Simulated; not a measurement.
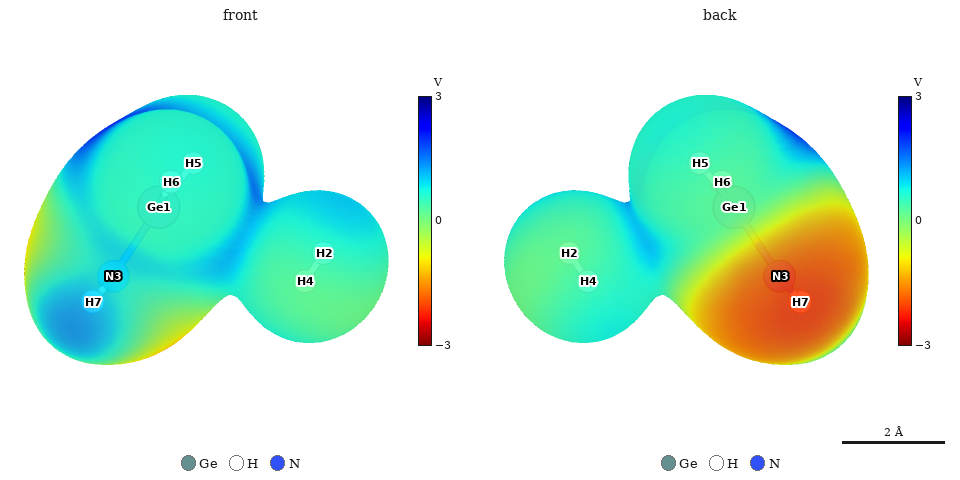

*GeH₃N···H₂. The electrostatic potential painted on the density surface at 0.002 e/bohr³, seen from the front and from behind; red is negative and blue positive.*

The product side of a reaction path; geometry: PBE0-D4/def2-TZVP.

Method: RKS PBE0-D4/def2-TZVPP.

Input

```
crystal:
  periodic: [false, false, false]
  atoms:
    - {symbol: Ge, position_ang: [-0.777263, -0.387281, -0.305016]}
    - {symbol: H, position_ang: [1.164283, 1.246787, 1.957585]}
    - {symbol: N, position_ang: [-0.023135, -0.368344, -1.832144]}
    - {symbol: H, position_ang: [1.428378, 1.358298, 1.267497]}
    - {symbol: H, position_ang: [-1.722901, 0.763816, 0.038632]}
    - {symbol: H, position_ang: [-0.648991, -1.430584, 0.823793]}
    - {symbol: H, position_ang: [0.579729, -1.182695, -1.950346]}
basis:
  gaussian: {orbitals: def2-TZVPP}
hamiltonian: {xc: pbe0, dispersion: d4}
output: {orbitals: {seedname: orbitals}}
```

Launched as:

```sh
dft run in.yaml --threads 2 --pin off --events-out ev --progress --plain --max-ram 4352MiB
```

**Describe the electrostatic potential map.**

The most negative region (about −2.1 V, or −48 kcal/mol for a unit charge) lies over N3, the most positive (about +2.0 V, or +46 kcal/mol for a unit charge) over Ge1. N3 is a likely acceptor of a hydrogen bond.

The PBE0-D4/def2-TZVPP run behind this (7 atoms in its input) took 1.6 s of wall time on 2 threads of Arm Neoverse V1. The host was shared, and the program was a development build.
